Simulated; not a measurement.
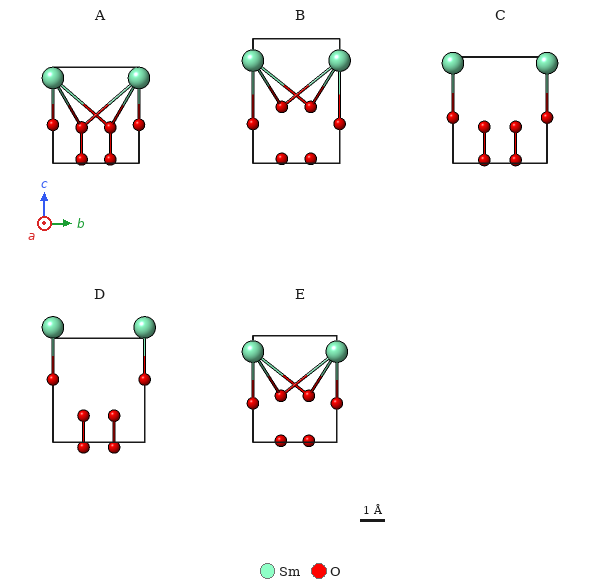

5 geometries from one relaxation of a crystal of SmO₅ (a generated structure, set up in P6mm) (coarse preliminary run), in shuffled order. The picture is a ball-and-stick view of the cell of the calculation, seen along the a axis.

Computed with DFT PBE, scalar-relativistic, plane waves, PAW; 4f electrons in the core of a trivalent norm-conserving potential. Settings: plane-wave cutoff 690 eV; k-point mesh 6 × 6 × 4; occupations gaussian; smearing width 0.1 eV; no spin polarisation; cell and atoms relaxed; force threshold 0.04 eV/Å; at most 70 steps.

> Order the frames from highest to lowest energy.

B, E, A, C, D. They are steps 0, 3, 5, 7, 14, at +8.135 eV per cell of the calculation, +5.468 eV per cell of the calculation, +1.621 eV per cell of the calculation, +0.746 eV per cell of the calculation relative to the last. An O atom moves most relative to the cell: 1.26 Å along +c. Largest moves by element: O 1.26 Å, Sm 1.22 Å. The volume changes by −6.3 %, with a = b 4.231 → 4.477 Å (+5.8 %), c 5.260 → 4.401 Å (−16.3 %). Near-neighbour distances that change, for instance: O–Sm 4.107 → 2.670 Å, O–Sm 3.131 → 4.540 Å, O–O 2.195 → 1.337 Å, O–Sm 2.676 → 2.202 Å. New bonds form, among them: O–O (2.20 → 1.34 Å), O–Sm (4.11 → 2.67 Å). Bonds break, among them: O–Sm (3.13 → 4.54 Å). Bond angles that change, for instance: Sm–O–Sm 104.1° → 113.9°. The space group (tolerance 0.01 Å) goes from P6mm (No. 183) to P6/mmm (No. 191). The energy falls by 8.135 eV per cell of the calculation in 13 accepted moves (14 points after the start). The largest force component goes from 1 to 0.025 eV/Å. The pressure goes from −19.28 to 0.06 GPa. At 1 point the geometry stayed and the basis and grid were re-selected for the new cell (energy shift of 0.2 meV per cell of the calculation at most each time).

Limits of the set-up: an odd number of electrons was run without spin polarisation, which fails if the electron would localise.

Timing: the PBE cell relaxation behind this (6 atoms in its input) took 2.7 min of wall time on one thread of Arm Neoverse V1, with a peak memory of 0.37 GiB. Launch command: `dft run input.yaml --threads 1 --pin off --max-ram 2560MiB --backend cpu --events-out ev --progress --plain --runs-dir out`. The host was shared with other jobs. The program was a development build.
